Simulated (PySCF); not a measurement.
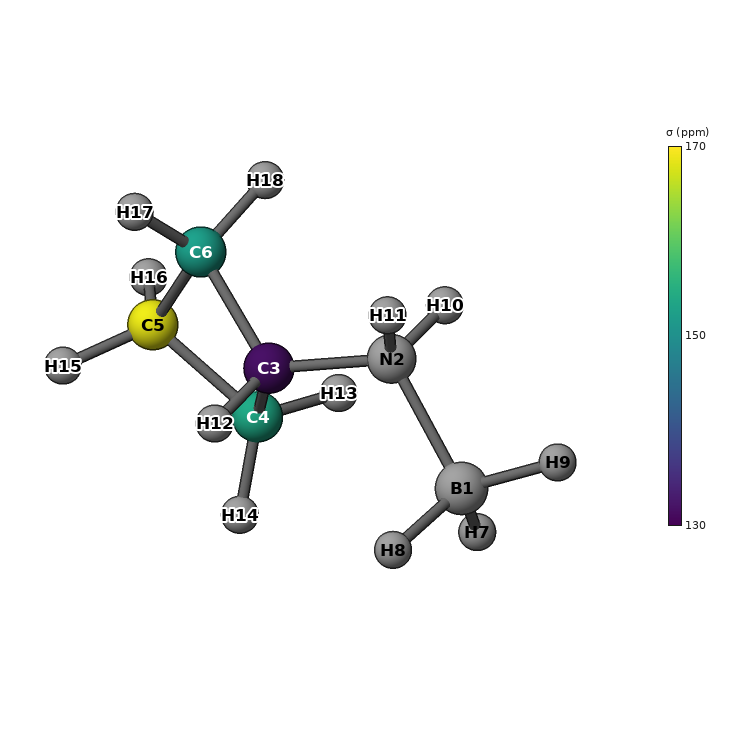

Atoms are coloured by their isotropic NMR shieldings (C only, the others grey). The geometry was computed by an optimisation with PBE0-D3(BJ)/def2-SVP. No frequency run is at hand to confirm it as a minimum. Method: GIAO PBE0/pcSseg-1 NMR shielding, non-relativistic, gas phase (PySCF 2.14.0).

Give the isotropic NMR shieldings of the C atoms atom by atom.

```csv
atom,σ (ppm)
C3,131.8
C4,153.8
C5,168.6
C6,152.3
```

Timing: the PBE0/pcSseg-1 NMR shielding run behind this (18 atoms in its input) took 19 s on one thread (processor not recorded).
